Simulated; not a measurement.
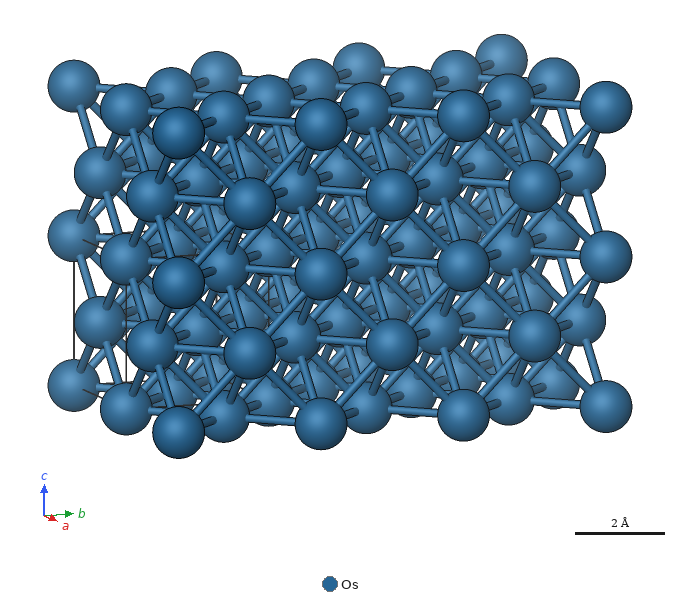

The structure (ball-and-stick view of the cell 4 times as large as that of the calculation, set on its symmetry axes, repeated 2 × 3 × 2, seen slightly off an axis). An atom can appear more than once, as a periodic image.

**Single-point calculation of Os**

System: Os (1 atom in the cell).
Method: DFT, PBE, PAW with the program's default frozen-core files, scalar-relativistic, no spin polarisation.

Its volume is 0.69 times that of the source entry. It belongs to a series of runs on one base structure; here: volume scaled by 0.695, to set the pressure.

**What the program printed**
```
Engine: dft, x86_64-unknown-linux-gnu
Pseudopotentials: kind: paw
Pseudopotential: Os, paw, valence charge 16, recommended cutoff 420 eV (normal), Os.paw
Functional definition: PBE
  parameter kappa = 0.804
  parameter beta = 0.06672455060314922
  exchange = pbe_x(kappa = kappa, mu = beta*pi^2/3)
  correlation = pbe_c(beta = beta)
Crystal: 1 atoms, lattice volume = 9.965 Å³
Basis set: ecut = 420 eV, 181 PW (Γ), exchange–correlation on 36×36×36 points (8 copies of the dense FFT grid, shifted against one another)
Bands: 12, of which v1, the nominal top of the filled ones, is band 8 counted from 1 (7 counted from 0)
Symmetry: 48 space group operations
Space group: Fm-3m (ITA 225), of the structure as read, at distance tolerance 2.2e-5 Å
k-points: 220 of 6859
Non-local potential: Os, projectors of the file, l = 0: 3, l = 1: 2, l = 2: 2, l = 3: 1
PAW form: soft (Blöchl's): semilocal exchange-correlation on the pseudo side does not see the compensation charge
PAW one-centre angular grid: Os, 590 points (default); XC on 64 Gauss nodes
Initial density: superposition of atomic densities (neutral atoms: chi_scale 0, normalization atom), corrected by the library's trained network
Initial wavefunctions: pseudopotential atomic-orbital guess
Functional: x = pbe(κ = 0.804, μ = 0.2195149727645171), c = pbe(β = 0.06672455060314922)
SCF iter   1: F=—  HF=-11381.224298 eV  |F-HF|=—  |Δ(HF+E_count)|=         —  Δρ=1.14e-2  dr2=4.42e-3  ethr=1.77e-3  ⟨swp⟩=5.0  Hψ=13330  notcnv=0
preconditioner: auto → none  [metal: Δε(μ)=0.014 eV  Ē_g=16.455 eV  σ=0.100 eV  W_gap=0.03  n_scr=0 (ndim 8)  ℏωp=33.3 eV  f_vac=0.000  D(μ)=0.40/eV (n_scr^D=0)]
SCF iter   2: F=—  HF=-11381.221659 eV  |F-HF|=—  |Δ(HF+E_count)|=   2.64e-3  Δρ=5.03e-3  dr2=7.53e-4  ethr=2.76e-5  ⟨swp⟩=1.0  Hψ=4400  notcnv=0
SCF iter   3: F=—  HF=-11381.221111 eV  |F-HF|=—  |Δ(HF+E_count)|=   5.48e-4  Δρ=4.21e-4  dr2=4.89e-6  ethr=4.71e-6  ⟨swp⟩=1.6  Hψ=2994  notcnv=0
SCF iter   4: F=—  HF=-11381.221104 eV  |F-HF|=—  |Δ(HF+E_count)|=   6.76e-6  Δρ=9.21e-5  dr2=1.56e-7  ethr=3.05e-8  ⟨swp⟩=2.7  Hψ=4353  notcnv=0
iter 5 did not close the SCF: its close was put off for the readings that it lacked (scf_convergence_deferred on its scf_iter line)
SCF iter   5: F=-11381.221104 eV  HF=-11381.221104 eV  |F-HF|=1.46e-10  |Δ(HF+E_count)|=   1.14e-7  Δρ=6.69e-6  dr2=1.24e-9  ethr=9.77e-10  ⟨swp⟩=2.0  Hψ=4214  notcnv=0
SCF iter   6: F=-11381.221104 eV  HF=-11381.221104 eV  |F-HF|=7.28e-12  |Δ(HF+E_count)|=  1.82e-10  Δρ=4.68e-7  dr2=8.10e-12  ethr=7.75e-12  ⟨swp⟩=1.8  Hψ=7298  notcnv=0
SCF 1 converged in 6 iterations: F = -11381.221104 eV  dr2 = 8.10e-12
  greatest PAW one-centre occupation: 1.001 electrons in one spin orbital (limit 2), on the Os atom at site 0 (counted from 0), in its partial waves of l = 1
```

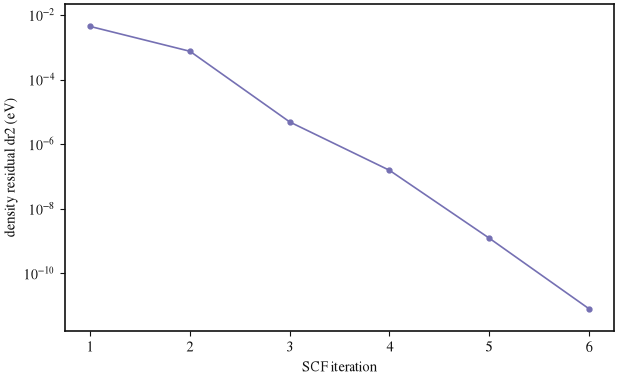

Convergence of the self-consistent field: density residual dr2 against the SCF iteration. The residual falls at every step.

```
SCF converged after 6 iterations
Free energy (F): -11381.221104 eV
Harris-Foulkes:  -11381.221104 eV  (|F-HF|=7.28e-12)
Internal energy: -11381.207446 eV  (E = F + TS)
E sigma→0 (E₀):  -11381.214275 eV
Entropy (-TS):   -0.013658 eV (-13.658 meV/atom)
Fermi energy:    38.285882 eV
--- Per-component energies (eV) ---
  E_band       = 111.362106
  E_kinetic    = 586.888468
  E_local      = -445.151685  (includes V_loc(G=0)·N_el)
  E_nonlocal   = 3.668950
  E_hartree    = 237.520744
  E_xc         = -274.259756
  E_vxc        = -294.203377  (∫ρ·V_xc dr)
  E_paw        = -9016.017759  (= ΣΔE_a)
  E_vpaw       = -214.881535  (= ΣTr[D̂ρ^β])
  E_aug_tail   = -0.000139  (compensation charges beyond the density's cutoff)
  E_ewald      = -2473.856269
  E_smearing   = -0.013658  (= −TS)
  E_closure    = -0.000000  (closes the sum)
  Σ components = -11381.221104   (vs F -11381.221104, Δ=0.00e0)
--- Forces (eV/Å), atoms counted from 1 ---
  atom   1  Os     0.00000000     0.00000000    -0.00000000
  max |Σ_I F_I| component: 5.14e-32 eV/Å
--- Stress (GPa, compression-positive) ---
      327.867891       0.000000       0.000000
        0.000000     327.867891       0.000000
        0.000000       0.000000     327.867891
  P = ⅓ Tr σ = 327.8679 GPa (3278.679 kbar)
--- Band table (eV; the first three rows and the last of 220) ---
  k-point 0: bands = ["-48.9962", "-7.0124", "-7.0124", "-7.0124", "24.4747", "33.2619", "33.2619", "33.2619", "38.3327", "38.3327", "50.4256", "58.2383"]
  k-point 1: bands = ["-48.9844", "-7.1132", "-7.0242", "-7.0242", "24.6791", "33.1257", "33.3560", "33.3560", "38.2371", "38.2371", "50.8083", "57.5210"]
  k-point 2: bands = ["-48.9501", "-7.3998", "-7.0585", "-7.0585", "25.2535", "32.7928", "33.6060", "33.6060", "38.0135", "38.0135", "51.8420", "56.1465"]
  k-point 219: bands = ["-48.4013", "-9.2332", "-9.1101", "-8.2310", "29.1022", "31.5274", "32.4817", "36.7345", "43.5042", "51.1657", "52.2573", "53.5660"]
```

The run was set up as follows.

**Input**
```yaml
crystal:
  lattice:
    - [0.0, 1.7079831646, 1.7079831646]
    - [1.7079831646, 0.0, 1.7079831646]
    - [1.7079831646, 1.7079831646, 0.0]
  atoms:
    - { symbol: Os, position: [0.0, 0.0, 0.0] }
kpoints:
  mp_grid: { grid: [19, 19, 19] }
scf:
  occupations: { method: fermi_dirac, width: 0.1 }
hamiltonian:
  xc: pbe
  pseudopotentials: { kind: paw }
output:
  forces: true
  stress: true
  eigenvalues: true
```

Command:
```bash
dft run input.yaml --threads 1 --pin off --max-ram 3584MiB --backend cpu --events-out ev --progress --plain --runs-dir out
```

**Results in brief**

```json
{"quantity": "outcome", "value": "converged"}
{"quantity": "space group (tolerance 0.01 Å)", "value": "Fm-3m (225)"}
{"quantity": "electrons treated", "value": "16"}
{"quantity": "free energy", "value": "−11381.2211 eV"}
{"quantity": "Fermi energy", "value": "38.286 eV"}
{"quantity": "pressure", "value": "327.87 GPa"}
{"quantity": "largest force (length of the vector)", "value": "under 0.001 eV/Å"}
{"quantity": "hardware", "value": "1 thread of Intel Xeon (Sapphire Rapids), 64 GiB of memory available, shared host"}
{"quantity": "wall time", "value": "1.4 s"}
{"quantity": "peak memory", "value": "0.34 GiB"}
```

**Notes**

Spin–orbit coupling is left out, which matters for Os. The cell is under a pressure of 328 GPa at this level, so it is not at its equilibrium volume.
